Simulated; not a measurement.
# Au(111) / 3.5 Å vacuum / Pd(111) under bias, part 2 of 2

How does Au(111) / 3.5 Å vacuum / Pd(111) conduct as the bias rises, and where does the voltage fall?

unnamed code; plane-wave DFT, PBEsol, PAW files; density and current solved under bias between two reservoirs (Landauer), atoms on ideal sites; PAW set soft_1 (the session's first sound run).

So far. Step 2 (The bias sweep): The biased cycles converged, and the potential of a lead differs from one period to the next by at most 55 meV, more than the few hundredths of an eV wanted.

**4. The same junction, with changed settings: output.current_voltage.fermi_cutoff = 8**

The run is repeated with changed settings as a check of sensitivity.

This step: plane-wave DFT, PBEsol, PAW files; density and current solved under bias between two reservoirs (Landauer), atoms on ideal sites; changed: output.current_voltage.fermi_cutoff = 8; PAW set soft_1.

input.yaml reads:

```yaml
crystal:
  lattice:
    - [2.8837582304, 0.0, 0.0]
    - [-1.4418791152, 2.4974078859, 0.0]
    - [0.0, 0.0, 63.5190529282]
  atoms:
    - { symbol: Au, position: [0.0, 0.0, 0.1102031544] }
    - { symbol: Au, position: [0.3333333333, 0.6666666667, 0.1472720122] }
    - { symbol: Au, position: [0.6666666667, 0.3333333333, 0.1843408699] }
    - { symbol: Au, position: [0.0, 0.0, 0.2214097276] }
    - { symbol: Au, position: [0.3333333333, 0.6666666667, 0.2584785853] }
    - { symbol: Au, position: [0.6666666667, 0.3333333333, 0.295547443] }
    - { symbol: Au, position: [0.0, 0.0, 0.3326163007] }
    - { symbol: Au, position: [0.3333333333, 0.6666666667, 0.3696851585] }
    - { symbol: Au, position: [0.6666666667, 0.3333333333, 0.4067540162] }
    - { symbol: Au, position: [0.0, 0.0, 0.4438228739] }
    - { symbol: Au, position: [0.3333333333, 0.6666666667, 0.4808917316] }
    - { symbol: Pd, position: [0.0, 0.0, 0.5359933088] }
    - { symbol: Pd, position: [0.3333333333, 0.6666666667, 0.5681572667] }
    - { symbol: Pd, position: [0.6666666667, 0.3333333333, 0.6003212246] }
    - { symbol: Pd, position: [0.0, 0.0, 0.6324851825] }
    - { symbol: Pd, position: [0.3333333333, 0.6666666667, 0.6646491404] }
    - { symbol: Pd, position: [0.6666666667, 0.3333333333, 0.6968130983] }
    - { symbol: Pd, position: [0.0, 0.0, 0.7289770561] }
    - { symbol: Pd, position: [0.3333333333, 0.6666666667, 0.761141014] }
    - { symbol: Pd, position: [0.6666666667, 0.3333333333, 0.7933049719] }
    - { symbol: Pd, position: [0.0, 0.0, 0.8254689298] }
    - { symbol: Pd, position: [0.3333333333, 0.6666666667, 0.8576328877] }
    - { symbol: Pd, position: [0.6666666667, 0.3333333333, 0.8897968456] }
kpoints:
  mp_grid: { grid: [8, 8, 1] }
hamiltonian:
  xc: pbesol
  pseudopotentials: { kind: paw, paw: { folder: soft_1 }, xc_functional: pbe }
scf:
  occupations: { method: fermi_dirac, width: 0.1 }
  max_iter: 80
output:
  current_voltage:
    leads: [[4, 5], [16, 17]]
    bias: [0.3, -0.3, 0.6, -0.6]
    kmesh: [18, 18]
    de: 0.036
    electrode_ends: [10, 11]
    fermi_cutoff: 8
  write_potential: true
  write_density: true
  volumetric_format: npy
```

Started as:

```console
> dft run input.yaml --threads 4 --pin off --max-ram 15360MiB --backend cpu --events-out ev --progress --plain --runs-dir out
```

Numbers of over 12 decimals in the logs are rounded to 6 here.

Output:

```text
[...]
Crystal: 23 atoms, lattice volume = 457.459 Å³
Basis set: ecut = 420 eV, 8961 PW (Γ)
Bands: 255, of which v1, the nominal top of the filled ones, is band 213 counted from 1 (212 counted from 0)
Symmetry: 6 space group operations
[...]
k-points: 10 of 64 (time reversal used)
[...]
SCF iter   1: F=—  HF=-225996.032601 eV  |F-HF|=—  |Δ(HF+E_count)|=         —  Δρ=1.41e-1  dr2=2.29e3  ethr=3.10e-3  ⟨swp⟩=5.7  Hψ=9251  notcnv=0  defer=92
[...]
SCF iter  13: F=-225974.687089 eV  HF=-225974.687089 eV  |F-HF|=6.45e-8  |Δ(HF+E_count)|=   1.34e-8  Δρ=2.34e-6  dr2=7.00e-8  ethr=2.35e-11  ⟨swp⟩=14.0  Hψ=11478  notcnv=0
SCF 1 converged in 13 iterations: F = -225974.687089 eV  dr2 = 7.00e-8
[...]
bias +0 V, iteration  1: dr2 2.30e-1 eV, mean Fermi level 14.8264 eV
bias +0 V, iteration  2: dr2 6.45e-3 eV, mean Fermi level 14.8248 eV
bias +0 V, iteration  3: dr2 3.53e-3 eV, mean Fermi level 14.8284 eV
bias +0 V, iteration  4: dr2 6.47e-4 eV, mean Fermi level 14.8273 eV
bias +0 V, iteration  5: dr2 1.23e-4 eV, mean Fermi level 14.8275 eV
bias +0 V, iteration  6: dr2 1.83e-5 eV, mean Fermi level 14.8277 eV
bias +0 V, iteration  7: dr2 2.76e-6 eV, mean Fermi level 14.8276 eV
bias +0 V, iteration  8: dr2 5.47e-7 eV, mean Fermi level 14.8276 eV
bias +0 V, iteration  9: dr2 7.41e-8 eV, mean Fermi level 14.8276 eV
bias +0.3 V, iteration  1: dr2 7.03e1 eV, mean Fermi level 14.9256 eV
bias +0.3 V, iteration  2: dr2 8.56e0 eV, mean Fermi level 14.8586 eV
bias +0.3 V, iteration  3: dr2 2.26e-3 eV, mean Fermi level 14.8338 eV
bias +0.3 V, iteration  4: dr2 6.30e-4 eV, mean Fermi level 14.8326 eV
bias +0.3 V, iteration  5: dr2 4.55e-5 eV, mean Fermi level 14.8332 eV
bias +0.3 V, iteration  6: dr2 1.34e-5 eV, mean Fermi level 14.8330 eV
bias +0.3 V, iteration  7: dr2 2.35e-6 eV, mean Fermi level 14.8330 eV
bias +0.3 V, iteration  8: dr2 1.52e-7 eV, mean Fermi level 14.8330 eV
bias +0.3 V, iteration  9: dr2 3.19e-8 eV, mean Fermi level 14.8330 eV
bias -0.3 V, iteration  1: dr2 1.60e-1 eV, mean Fermi level 14.8254 eV
bias -0.3 V, iteration  2: dr2 1.03e-2 eV, mean Fermi level 14.8196 eV
bias -0.3 V, iteration  3: dr2 3.33e-4 eV, mean Fermi level 14.8207 eV
bias -0.3 V, iteration  4: dr2 6.62e-5 eV, mean Fermi level 14.8202 eV
bias -0.3 V, iteration  5: dr2 4.98e-6 eV, mean Fermi level 14.8206 eV
bias -0.3 V, iteration  6: dr2 1.86e-6 eV, mean Fermi level 14.8205 eV
bias -0.3 V, iteration  7: dr2 5.98e-7 eV, mean Fermi level 14.8205 eV
bias -0.3 V, iteration  8: dr2 6.21e-8 eV, mean Fermi level 14.8205 eV
bias +0.6 V, iteration  1: dr2 1.14e0 eV, mean Fermi level 14.8451 eV
bias +0.6 V, iteration  2: dr2 9.62e-2 eV, mean Fermi level 14.8397 eV
bias +0.6 V, iteration  3: dr2 8.35e-3 eV, mean Fermi level 14.8363 eV
bias +0.6 V, iteration  4: dr2 1.53e-4 eV, mean Fermi level 14.8363 eV
bias +0.6 V, iteration  5: dr2 1.09e-4 eV, mean Fermi level 14.8379 eV
bias +0.6 V, iteration  6: dr2 1.03e-5 eV, mean Fermi level 14.8371 eV
bias +0.6 V, iteration  7: dr2 9.40e-7 eV, mean Fermi level 14.8370 eV
bias +0.6 V, iteration  8: dr2 5.63e-7 eV, mean Fermi level 14.8370 eV
bias +0.6 V, iteration  9: dr2 9.68e-8 eV, mean Fermi level 14.8370 eV
bias -0.6 V, iteration  1: dr2 1.92e0 eV, mean Fermi level 14.8280 eV
bias -0.6 V, iteration  2: dr2 2.33e-1 eV, mean Fermi level 14.8122 eV
bias -0.6 V, iteration  3: dr2 1.79e-2 eV, mean Fermi level 14.8141 eV
bias -0.6 V, iteration  4: dr2 3.43e-3 eV, mean Fermi level 14.8131 eV
bias -0.6 V, iteration  5: dr2 2.30e-4 eV, mean Fermi level 14.8142 eV
bias -0.6 V, iteration  6: dr2 1.76e-5 eV, mean Fermi level 14.8139 eV
bias -0.6 V, iteration  7: dr2 6.75e-6 eV, mean Fermi level 14.8139 eV
bias -0.6 V, iteration  8: dr2 8.06e-7 eV, mean Fermi level 14.8139 eV
bias -0.6 V, iteration  9: dr2 9.98e-8 eV, mean Fermi level 14.8139 eV
transmission: 112 of 1110 steps passed
transmission: 224 of 1110 steps passed
[...]
transmission: 1110 of 1110 steps passed
[...]
SCF converged after 13 iterations
Free energy (F): -225974.687089 eV
[...]
Internal energy: -225973.852281 eV  (E = F + TS)
E sigma→0 (E₀):  -225974.269685 eV
Entropy (-TS):   -0.834808 eV (-36.296 meV/atom)
Fermi energy:    14.820118 eV
[...]
--- Band table (eV; the first three rows and the last of 10) ---
  k-point 0: bands = [... 209 lower, 13.6768, 13.6768, 13.6901, 13.6901, 13.7712, 13.7712, 13.8739, 13.9989, ... 38 higher]
  k-point 1: bands = [... 209 lower, 13.7242, 13.7479, 13.7867, 13.8471, 13.8583, 13.8722, 13.9716, 14.0666, ... 38 higher]
  k-point 2: bands = [... 209 lower, 13.9048, 13.9887, 14.1112, 14.1263, 14.1768, 14.2341, 14.3079, 14.5043, ... 38 higher]
  k-point 9: bands = [... 209 lower, 16.8859, 16.9215, 17.1640, 17.2365, 17.5796, 17.6687, 18.0364, 18.1612, ... 38 higher]
--- Current–voltage curve ---
[...]
electrodes : end at 30.55 and 34.05 Å
  density    : 280 bands, filled at a thermal energy of 1.000e-1 eV; current at 300 K
[...]
-0.3    -1.0030e-5          -1.0387e-5           -1.0031e-5      7.5980e-10     -0.225          -4.11e-3           52.9   8
[...]
-0.6    -2.0688e-5          -2.0654e-5           -2.0699e-5       4.4145e-8     -0.449          -7.45e-3           54.7   9
  At 0 V the conductance is 3.0883e-5 S, 4.2881e14 S/m².
```

It took 7.5 min on 4 threads of Intel Xeon Platinum 8488C (Sapphire Rapids), shared host; peak memory 3.2 GiB.

This step gave:

```
conductance at 0 V per cell : 0.3986 G₀
```

Cell area 7.202 Å². Table of current through one cell, I by bias:

```
bias (V)  current through one cell, I (μA)
  -0.600                             -20.7
  -0.300                             -10.0
   0.000                                 0
   0.300                              8.54
   0.600                              16.4
```

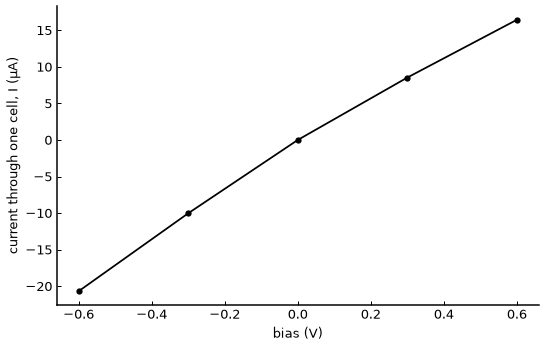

Current through one cell, I against bias.

Curves for up to five of the biases; the window between the two Fermi levels is ±V/2. Table of transmission per spin, zone mean by energy, zero at the mean Fermi level; read off at these points:

```
energy (eV)    0 V  0.3 V  -0.3 V  0.6 V  -0.6 V
      -0.50      -      -       -  0.418   0.419
      -0.43      -      -       -  0.427   0.477
      -0.40      -      -       -  0.425   0.481
      -0.30      -  0.423   0.482  0.393   0.434
      -0.22      -  0.400   0.496  0.375   0.470
      -0.20  0.440  0.395   0.487  0.372   0.484
      -0.14  0.442  0.389   0.458  0.363   0.482
      -0.10  0.427  0.387   0.448  0.351   0.487
       0.00  0.396  0.372   0.449  0.342   0.457
       0.10  0.380  0.344   0.396  0.343   0.440
       0.20  0.348  0.343   0.373  0.345   0.396
       0.30      -  0.341   0.350  0.350   0.372
       0.40      -      -       -  0.354   0.346
       0.43      -      -       -  0.356   0.338
       0.50      -      -       -  0.348   0.321
```

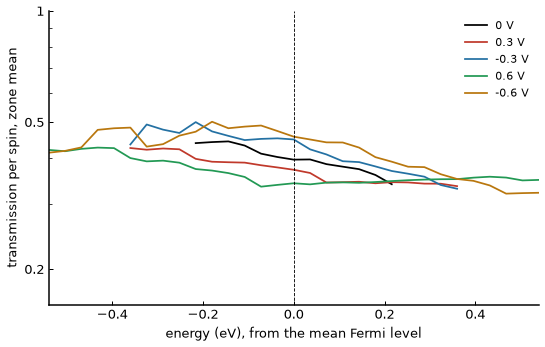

Transmission per spin, zone mean, plotted against energy.

Open channels of the leads at 0 V, zone mean against energy, zero at the Fermi level:

```
energy (eV)  channels left  channels right
     -0.216          0.806            2.22
     -0.180          0.806            2.35
     -0.144          0.806            2.33
     -0.108          0.806            2.28
     -0.072          0.806            1.98
     -0.036          0.806            1.85
      0.000          0.806            1.78
      0.036          0.806            1.74
      0.072          0.806            1.59
      0.108          0.806            1.54
      0.144          0.806            1.56
      0.180          0.806            1.52
      0.216          0.806            1.31
```

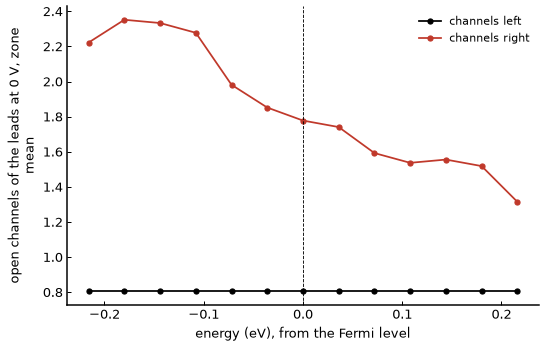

Open channels of the leads at 0 V, zone mean, plotted against energy.

Table of Hartree potential energy less that at 0 V, planar mean by z:

```
z (Å)  0.3 V (eV)  -0.3 V (eV)  0.6 V (eV)  -0.6 V (eV)
    5       0.135       -0.138       0.265       -0.277
   10       0.150       -0.150       0.298       -0.300
   15       0.133       -0.132       0.265       -0.262
   20       0.114       -0.106       0.236       -0.212
   25       0.111       -0.104       0.234       -0.210
   30      0.0923      -0.0783       0.201       -0.150
   35      -0.117        0.109      -0.242        0.211
   40      -0.131        0.123      -0.269        0.245
   45      -0.129        0.122      -0.261        0.241
   50      -0.140        0.138      -0.282        0.275
   55      -0.144        0.143      -0.289        0.287
   60     -0.0918       0.0892      -0.188        0.181
```

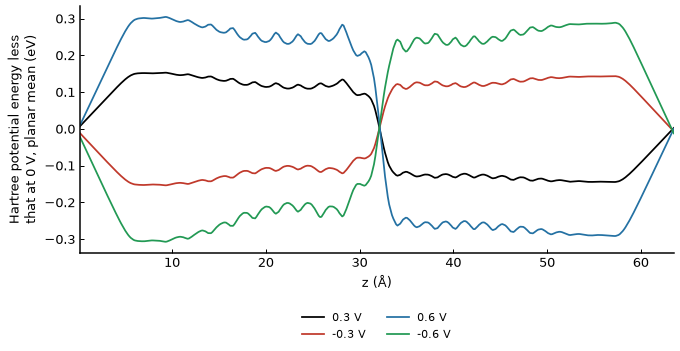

Hartree potential energy less that at 0 V, planar mean, plotted against z.

The conductance at 0 V is unchanged within 0.05 %.

**5. Outcome**

```
conductance at 0 V        : 4.3e14 S/m²
current density at -0.6 V : -2.87e14 A/m²
current density at -0.3 V : -1.39e14 A/m²
current density at 0.3 V  : 1.19e14 A/m²
current density at 0.6 V  : 2.28e14 A/m²
voltage drop at 0.6 V     : 0.503 V
```

What this shows: The junction passes 2.3e14 A/m² at 0.6 V and has a conductance of 4.3e14 S/m² at 0 V. With 0.40 G0 per surface cell the junction lies between tunnelling and contact. 83.9 % of the bias falls between the cuts in the two leads at 0.6 V, the rest at the reservoirs. From 0.3 to 0.6 V in size, I/V changes by a factor of 0.96 on the positive branch (near linear) and 1.0 on the negative one (near linear). At ±0.6 V the current is 1.3 times larger when the upper lead has the higher Fermi level, and the half mesh gives the same sense (1.2). The leads' potential fails to repeat by up to 55 meV, more than the few hundredths of an eV wanted. On every other k-point the current differs by up to 3.6 % (at -0.3 V), a sign, though no proof, that the mesh serves. Spin-orbit coupling is left out, which matters for Au. Pd(111) is stretched by 4.8 % in plane to fit Au(111), at its own atomic volume.

[Logs are printed without paths, hosts, clocks, repeated set-up lines and the standing remarks that a program may print on its own settings, such as how far it seeks lower states.]

[Hosts, paths, dates, database ids (printed as entryN), source tags and the programs' standing remarks are cut or masked in the printed files.]
